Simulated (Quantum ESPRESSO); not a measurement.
# Band gap under strain: honeycomb PN monolayer

Runs of a honeycomb PN monolayer, by PBE in Quantum ESPRESSO; each point is a run of its own.

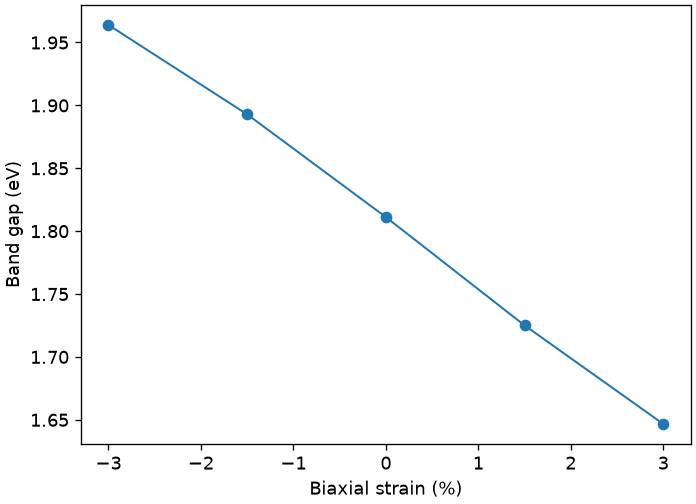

The gap is 1.81 eV in the starting cell, from which the strain counts, 1.96 eV at −3 % and 1.65 eV at +3 %. The gaps are taken between the mesh's k-points, so a finer mesh can make them a little smaller.

Unless a measurement is named, the values are calculated.

Measured cost: 80 s on 2 MPI ranks of Arm Neoverse V2, shared host (Quantum ESPRESSO, whole script of 5 runs, PBE, PN, k-mesh 18×18×1, cutoff 40 Ry).

[This study's Quantum ESPRESSO runs used version 7.5.]
